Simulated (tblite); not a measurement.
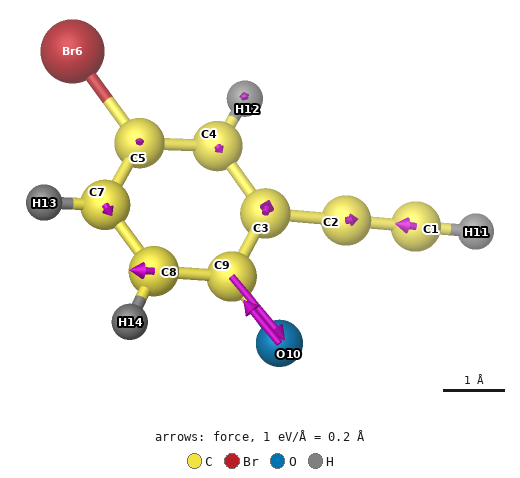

Starting geometry of C8H4BrO (charge −1) with the computed forces as purple arrows. The picture is a ball-and-stick view, seen at a tilt.

Theory: GFN2-xTB geometry optimisation, gas phase (tblite 0.8.0). 

What follows when this structure is relaxed?

It isn't relaxed: the largest force vector, on C9, is 7.00 eV/Å. The final displacements follow the starting forces only in part (cosine between the two patterns 0.38). The atom that moves furthest after the best rigid fit is H11 (0.15 Å). By element the largest moves are H 0.15 Å, C 0.13 Å, Br 0.11 Å, O 0.11 Å. Near-neighbour distances that change, for instance: C9–O10 1.384 → 1.249 Å, C8–C9 1.374 → 1.437 Å, C3–C9 1.398 → 1.452 Å, C7–C8 1.386 → 1.369 Å. Among the angles between lasting bonds that change: C3–C9–C8 120.4° → 114.1°, C3–C9–O10 117.9° → 123.6°, C2–C3–C4 122.5° → 118.7°. Over 33 geometry steps the energy falls by 0.592 eV. Cost: 0.26 s on 1 thread of Arm Neoverse V1 (shared host).
